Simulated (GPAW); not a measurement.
# Si chain with one P atom in line: one junction, four ways to compute it

The conductance of a Si chain with one P atom in line at zero bias, for electrons of each energy, on one geometry (GPAW), by PBE and DZP basis; PBE and SZP basis; PBE and SZ basis; LDA and DZP basis. SZ, SZP and DZP are atomic-orbital bases of growing size. The atoms stand where they were built, without relaxation. Both spins are treated alike.

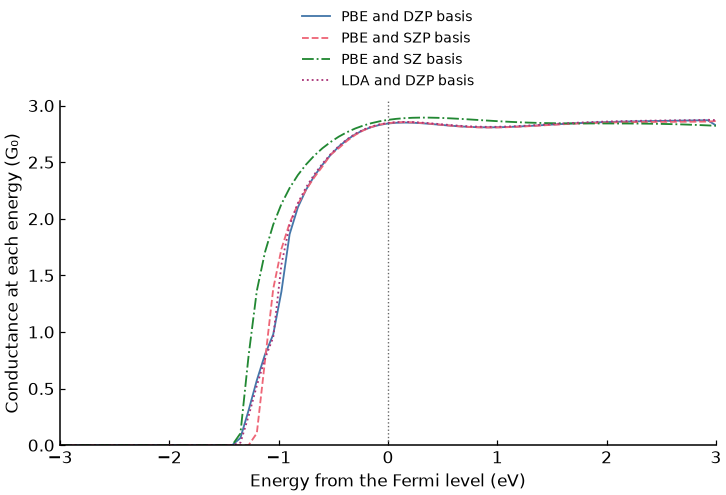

| run | conductance at the Fermi level (G₀ = 2e²/h) |
| --- | --- |
| PBE and DZP basis | 2.84 |
| PBE and SZP basis | 2.84 |
| PBE and SZ basis | 2.87 |
| LDA and DZP basis | 2.85 |

At the Fermi level the conductances lie within 2 % of each other. The largest difference from the first one anywhere in the window is 0.97 G₀.

Measured cost of this study's runs, whether or not they are used above (GPAW, transmission, Si10P, 11 atoms, k-mesh 1×1×3, transverse mesh 1×1), all on 1 thread of Arm Neoverse N1, shared host:

| level | basis | wall time |
| --- | --- | --- |
| PBE, LCAO | dzp | 60 s |
| PBE, LCAO | szp(dzp) | 52 s |
| PBE, LCAO | sz(dzp) | 34 s |
| LDA, LCAO | dzp | 52 s |
